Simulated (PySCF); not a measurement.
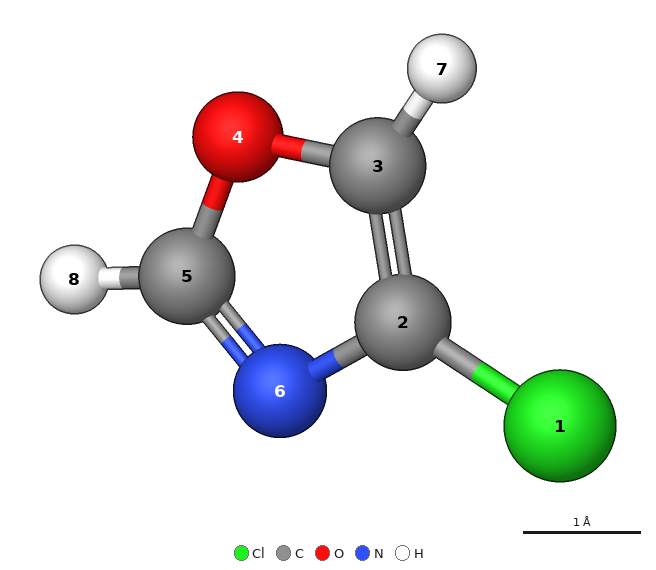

The geometry was computed by an optimisation with PBE0-D3(BJ)/def2-SVP. No frequency run is at hand to confirm it as a minimum.

Estimate the angles Cl1–C2–C3, Cl1–C2–N6, C3–C2–N6, C2–C3–O4, C2–C3–H7, O4–C3–H7, C3–O4–C5, O4–C5–N6, O4–C5–H8, N6–C5–H8, C2–N6–C5.

```json
{"angle": "Cl1–C2–C3", "degrees": "127.7"}
{"angle": "Cl1–C2–N6", "degrees": "122.5"}
{"angle": "C3–C2–N6", "degrees": "109.7"}
{"angle": "C2–C3–O4", "degrees": "106.6"}
{"angle": "C2–C3–H7", "degrees": "134.9"}
{"angle": "O4–C3–H7", "degrees": "118.4"}
{"angle": "C3–O4–C5", "degrees": "105.2"}
{"angle": "O4–C5–N6", "degrees": "114.4"}
{"angle": "O4–C5–H8", "degrees": "117.3"}
{"angle": "N6–C5–H8", "degrees": "128.3"}
{"angle": "C2–N6–C5", "degrees": "104.0"}
```

The PBE0-D3(BJ)/def2-SVP geometry optimisation behind this (8 atoms in its input) took 23 s of wall time on one thread (processor not recorded).
